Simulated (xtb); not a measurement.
# Geometry relaxation of C2H6F2Si (part 1 of 3)

System: C2H6F2Si.
Method: GFN2-xTB (xtb 6.7.1).

The geometry: force field.

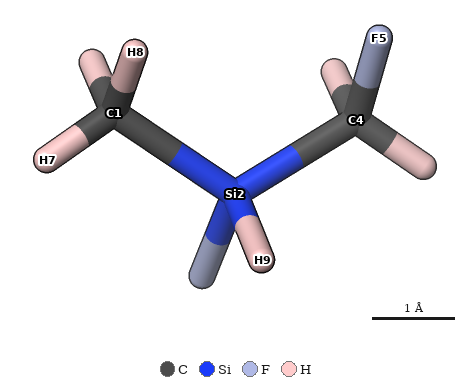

*The input geometry (stick view, seen at a tilt; atoms are numbered from 1 in the order of the input).*

The input (struc.sdf)
```

     RDKit          3D

 11 10  0  0  0  0  0  0  0  0999 V2000
   -0.8740   -0.6722    1.1139 C   0  0  0  0  0  0  0  0  0  0  0  0
    0.6347   -0.0316    0.3071 Si  0  0  1  0  0  4  0  0  0  0  0  0
    1.6130   -1.2769    0.1998 F   0  0  0  0  0  0  0  0  0  0  0  0
    0.4318    0.6325   -1.3989 C   0  0  0  0  0  0  0  0  0  0  0  0
   -0.5506    1.6295   -1.3708 F   0  0  0  0  0  0  0  0  0  0  0  0
   -1.3923   -1.3987    0.5033 H   0  0  0  0  0  0  0  0  0  0  0  0
   -0.6982   -1.0337    2.1016 H   0  0  0  0  0  0  0  0  0  0  0  0
   -1.6073    0.2035    1.2052 H   0  0  0  0  0  0  0  0  0  0  0  0
    1.2802    1.0159    1.2163 H   0  0  0  0  0  0  0  0  0  0  0  0
    1.2776    1.0210   -1.8136 H   0  0  0  0  0  0  0  0  0  0  0  0
   -0.0496   -0.1463   -2.0432 H   0  0  0  0  0  0  0  0  0  0  0  0
  2  1  1  0
  3  2  1  0
  4  2  1  0
  5  4  1  0
  6  1  1  0
  7  1  1  0
  8  1  1  0
  2  9  1  1
 10  4  1  0
 11  4  1  0
M  END
$$$$
```

File input.inp
```
$chrg 0
$spin 0
$end
```

Machine: 1 thread of Intel Xeon (Sapphire Rapids), 16 GiB of memory available, shared host.

Launch command:
```bash
xtb struc.sdf --input input.inp --json -o > run.log 2> xtb.err
```

Log
```
* xtb version 6.7.1
   ID    Z sym.   atoms
    1    6 C      1, 4
    2   14 Si     2
    3    9 F      3, 5
    4    1 H      6-11

           -------------------------------------------------
          |                Calculation Setup                |
           -------------------------------------------------

          program call               : xtb struc.sdf --input input.inp --json -o
          coordinate file            : struc.sdf
          omp threads                :                     1

           -------------------------------------------------
          |                 G F N 2 - x T B                 |
           -------------------------------------------------

      * Hamiltonian:
        H0-scaling (s, p, d)           1.850000    2.230000    2.230000
        zeta-weighting                 0.500000
      * Dispersion:
        s8                             2.700000
        a1                             0.520000
        a2                             5.000000
        s9                             5.000000
      * Repulsion:
        kExp                           1.500000    1.000000
        rExp                           1.000000
      * Coulomb:
        alpha                          2.000000
        third order                    shell-resolved
        anisotropic                    true
        a3                             3.000000
        a5                             4.000000
        cn-shift                       1.200000
        cn-exp                         4.000000
        max-rad                        5.000000

          ...................................................
          :                      SETUP                      :
          :.................................................:
          :  # basis functions                  32          :
          :  # atomic orbitals                  31          :
          :  # shells                           17          :
          :  # electrons                        32          :
          :  max. iterations                   250          :
          :  Hamiltonian                  GFN2-xTB          :
          :  restarted?                      false          :
          :  GBSA solvation                  false          :
          :  PC potential                    false          :
          :  electronic temp.          300.0000000     K    :
          :  accuracy                    1.0000000          :
          :  -> integral cutoff          0.2500000E+02      :
          :  -> integral neglect         0.1000000E-07      :
          :  -> SCF convergence          0.1000000E-05 Eh   :
          :  -> wf. convergence          0.1000000E-03 e    :
          :  Broyden damping             0.4000000          :
          :  net charge                          0          :
          :  unpaired electrons                  0          :
          ...................................................

 iter      E             dE          RMSdq      gap      omega  full diag
   1    -18.6450373 -0.186450E+02  0.580E+00    7.43       0.0  T
   2    -18.7158409 -0.708035E-01  0.302E+00    6.33       1.0  T
   3    -18.7185231 -0.268224E-02  0.197E+00    6.86       1.0  T
   4    -18.7235144 -0.499127E-02  0.824E-01    6.55       1.0  T
   5    -18.7239081 -0.393706E-03  0.530E-01    6.77       1.0  T
   6    -18.7244719 -0.563811E-03  0.152E-01    6.70       1.0  T
   7    -18.7244861 -0.142100E-04  0.702E-02    6.67       1.0  T
   8    -18.7244873 -0.120938E-05  0.150E-02    6.67       2.0  T
   9    -18.7244874 -0.866067E-07  0.752E-03    6.67       4.0  T
  10    -18.7244873  0.614594E-07  0.435E-03    6.67       6.9  T
  11    -18.7244874 -0.873448E-07  0.732E-04    6.67      41.2  T
  12    -18.7244874 -0.974083E-09  0.373E-04    6.67      80.7  T

   *** convergence criteria satisfied after 12 iterations ***

         #    Occupation            Energy/Eh            Energy/eV
      -------------------------------------------------------------
         1        2.0000           -0.8700591             -23.6755
       ...           ...                  ...                  ...
        10        2.0000           -0.5187942             -14.1171
        11        2.0000           -0.4916462             -13.3784
        12        2.0000           -0.4846489             -13.1880
        13        2.0000           -0.4728723             -12.8675
        14        2.0000           -0.4569846             -12.4352
        15        2.0000           -0.4284917             -11.6599
        16        2.0000           -0.4195350             -11.4161 (HOMO)
        17                         -0.1744701              -4.7476 (LUMO)
        18                         -0.1550846              -4.2201
        19                         -0.1491999              -4.0599
        20                         -0.0561987              -1.5292
        21                         -0.0278927              -0.7590
       ...                                ...                  ...
        31                          0.9179430              24.9785
      -------------------------------------------------------------
                  HL-Gap            0.2450649 Eh            6.6686 eV
             Fermi-level           -0.2970026 Eh           -8.0819 eV

 SCC (total)                   0 d,  0 h,  0 min,  0.005 sec
 SCC setup                      ...        0 min,  0.000 sec (  2.017%)
 Dispersion                     ...        0 min,  0.000 sec (  0.707%)
 classical contributions        ...        0 min,  0.000 sec (  0.343%)
 integral evaluation            ...        0 min,  0.001 sec ( 14.894%)
 iterations                     ...        0 min,  0.003 sec ( 50.906%)
 molecular gradient             ...        0 min,  0.002 sec ( 29.775%)
 printout                       ...        0 min,  0.000 sec (  1.208%)

         :::::::::::::::::::::::::::::::::::::::::::::::::::::
         ::                     SUMMARY                     ::
         :::::::::::::::::::::::::::::::::::::::::::::::::::::
         :: total energy             -18.569481354619 Eh    ::
         :: gradient norm              0.123017068165 Eh/a0 ::
         :: HOMO-LUMO gap              6.668555303554 eV    ::
         ::.................................................::
         :: SCC energy               -18.724481159558 Eh    ::
         :: -> isotropic ES            0.042657572475 Eh    ::
         :: -> anisotropic ES          0.000629005781 Eh    ::
         :: -> anisotropic XC         -0.002038576844 Eh    ::
         :: -> dispersion             -0.005389055290 Eh    ::
         :: repulsion energy           0.154999804938 Eh    ::
         :: add. restraining           0.000000000000 Eh    ::
         :: total charge              -0.000000000000 e     ::
         :::::::::::::::::::::::::::::::::::::::::::::::::::::

      -----------------------------------------------------------
     |                   =====================                   |
     |                        A N C O P T                        |
     |                   =====================                   |
     |               Approximate Normal Coordinate               |
     |                Rational Function Optimizer                |
      -----------------------------------------------------------
      -----------------------------------------------------------
     |                   =====================                   |
     |                        A N C O P T                        |
     |                   =====================                   |
     |               Approximate Normal Coordinate               |
     |                Rational Function Optimizer                |
      -----------------------------------------------------------

          ...................................................
          :                      SETUP                      :
          :.................................................:
          :   optimization level            normal          :
          :   max. optcycles                   200          :
          :   ANC micro-cycles                  20          :
          :   degrees of freedom                27          :
          :.................................................:
          :   RF solver                   davidson          :
          :   write xtbopt.log                true          :
          :   linear?                        false          :
          :   energy convergence         0.5000000E-05 Eh   :
          :   grad. convergence          0.1000000E-02 Eh/α :
          :   maxmium RF displ.          1.0000000          :
          :   Hlow (freq-cutoff)         0.1000000E-01      :
          :   Hmax (freq-cutoff)         5.0000000          :
          :   S6 in model hess.         20.0000000          :
          ...................................................

generating ANC from exact Hessian ...
Using Lindh-Hessian (1995)
 Shifting diagonal of input Hessian by    3.1229641078369683E-003
 Lowest  eigenvalues of input Hessian
    0.000000    0.000000    0.000000    0.000000    0.000000    0.000000
    0.010000    0.010808    0.012898    0.016816    0.023980    0.040963
    0.045448    0.050303    0.053739    0.060580    0.078736    0.103000
 Highest eigenvalues
    0.996004    1.111204    1.168420    1.251667    1.393129    1.756984

........................................................................
.............................. CYCLE    1 ..............................
........................................................................

 iter      E             dE          RMSdq      gap      omega  full diag
   1    -18.7244874 -0.187245E+02  0.455E-05    6.67       0.0  T
   2    -18.7244874 -0.785150E-12  0.300E-05    6.67    1004.2  T
   3    -18.7244874 -0.206057E-12  0.176E-05    6.67    1717.5  T
     SCC iter.                  ...        0 min,  0.001 sec
     gradient                   ...        0 min,  0.001 sec
 * total energy  :   -18.5694814 Eh     change       -0.3293863E-09 Eh
   gradient norm :     0.1230165 Eh/α   predicted     0.0000000E+00 (-100.00%)
   displ. norm   :     0.2564157 α      lambda       -0.1911033E-01
   maximum displ.:     0.1296599 α      in ANC's #7, #20, #4, ...

........................................................................
.............................. CYCLE    2 ..............................
........................................................................

 iter      E             dE          RMSdq      gap      omega  full diag
   1    -18.7228401 -0.187228E+02  0.748E-01    6.45       0.0  T
   2    -18.7228985 -0.584201E-04  0.484E-01    6.47       1.0  T
   3    -18.7228555  0.430173E-04  0.137E-01    6.42       1.0  T
   4    -18.7229180 -0.625289E-04  0.499E-02    6.46       1.0  T
   5    -18.7229190 -0.998878E-06  0.214E-02    6.46       1.4  T
   6    -18.7229192 -0.168944E-06  0.960E-03    6.46       3.1  T
   7    -18.7229193 -0.936173E-07  0.243E-03    6.46      12.4  T
   8    -18.7229193 -0.542694E-08  0.145E-03    6.46      20.8  T
   9    -18.7229193 -0.577813E-09  0.335E-04    6.46      90.1  T
  10    -18.7229193 -0.769695E-10  0.106E-04    6.46     284.9  T
     SCC iter.                  ...        0 min,  0.002 sec
     gradient                   ...        0 min,  0.001 sec
 * total energy  :   -18.5821481 Eh     change       -0.1266675E-01 Eh
   gradient norm :     0.0434670 Eh/α   predicted    -0.1018341E-01 ( -19.61%)
   displ. norm   :     0.1645850 α      lambda       -0.3776650E-02
   maximum displ.:     0.0852135 α      in ANC's #5, #7, #21, ...

........................................................................
.............................. CYCLE    3 ..............................
........................................................................
```

The xtb run behind this (11 atoms in its input) took 0.07 s of wall time on one thread of Intel Xeon Platinum 8488C (Sapphire Rapids). The machine was shared with other jobs.
